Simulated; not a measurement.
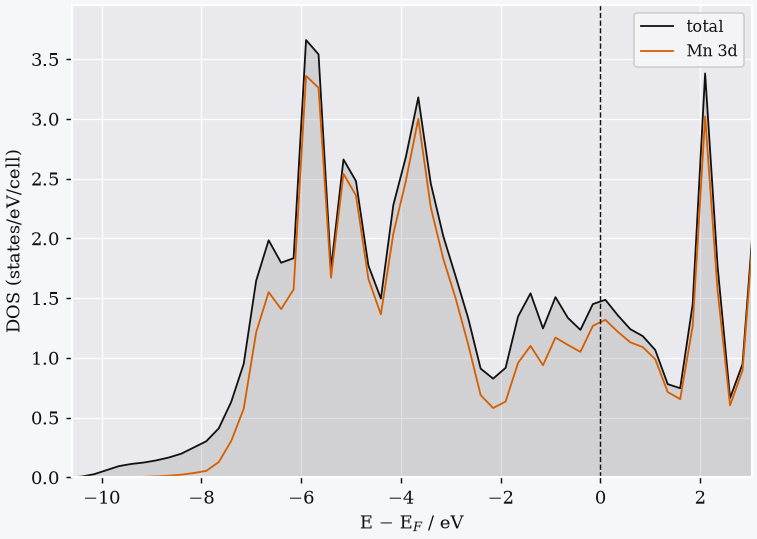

Density of states. Energies are counted from the Fermi level. The partial curves are projected on Löwdin-orthogonalised atomic shells.

System: Mn, space group P-1, 2 atoms in the cell.

```xyz
2
Lattice="-1.7184 0.0080 1.7059 1.7197 0.0401 1.7073 0.0321 3.4177 0.0482" Properties=species:S:1:pos:R:3 pbc="T T T"
Mn    0.0255    0.0773    0.0265
Mn    0.0211    1.7556    1.7447
```

Method: DFT with HSE06, PAW plane waves, spin-polarised, 7×7×5 k mesh, Fermi-Dirac smearing of 0.1 eV.

### Metal or insulator, and how many states lie at the Fermi level?

It is a metal. The density of states at the Fermi level is about 1.5 per eV and cell (mean within 0.25 eV), or 0.73 per atom.

### Which states dominate at the Fermi level?

By projected weight, the states within 0.3 eV of the Fermi level are Mn 3d almost alone.

This magnetic state lies 8 meV an atom above the lowest one found. The atoms aren't at rest in this cell (largest force 0.9 eV/Å), so the relaxed material can differ. The cell is at 72 GPa in this functional.

Timing: the run behind this (2 atoms in its input) took 3 min on 2 threads (processor not recorded). The program was a development build.
